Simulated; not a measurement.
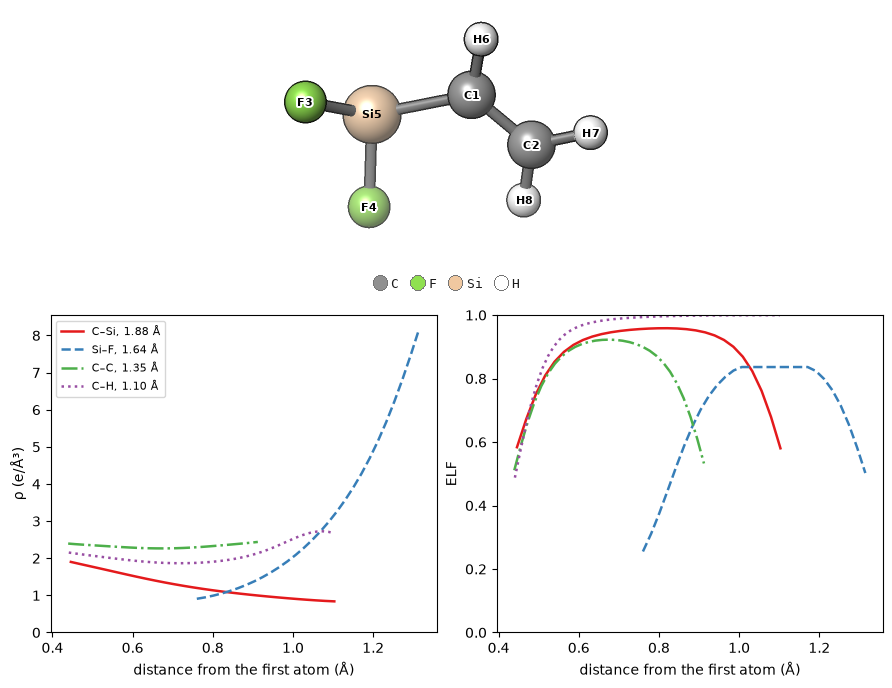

C₂H₃F₂Si (doublet). Electron density and electron localisation function along straight lines between neighbouring atoms. The curves leave out the atomic cores. The structure is drawn too.

Geometry: BLYP-D3(BJ)/def2-SVP.

Computed with isolated molecule in a Gaussian basis; Kohn-Sham density functional theory, functional PBE0.

```xyz
8

C     1.7434    1.0419    0.8800
C     0.8218    1.3279    1.8263
F     1.8187   -0.0337   -1.7965
F     0.0280   -1.0024   -0.1065
Si    1.5782   -0.4643   -0.2288
H     2.6519    1.6622    0.7844
H     0.9298    2.1938    2.5010
H    -0.0846    0.7144    1.9537
```

**Compare the contacts.**

C–Si (1.88 Å): ρ is about 0.97 e/Å³ halfway; the ELF peaks at about 0.95 between the atoms: a shared electron pair.
Si–F (1.64 Å): the density is about 1 e/Å³ at the midpoint; the ELF peaks at about 0.85 in the valence shell of F, 0.6 Å from its nucleus, and is about 0.45 at the midpoint.
C–C (1.35 Å): ρ is about 2.3 e/Å³ halfway; the ELF peaks at about 0.90 between the atoms, as expected for a covalent bond.
C–H (1.10 Å): ρ is about 2 e/Å³ halfway; the ELF climbs to about 1 towards the hydrogen, as it does in any bond to H (a covalent bond by its length).

Run time: the run behind this (8 atoms in its input) needed 13 s on 2 threads of Intel Xeon Platinum 8488C (Sapphire Rapids). The command was `dft run input.yaml --threads 2 --pin off --max-ram 4350MiB --events-out events.jsonl --progress --plain --runs-dir runs`. The host was shared, and the program was a development build.
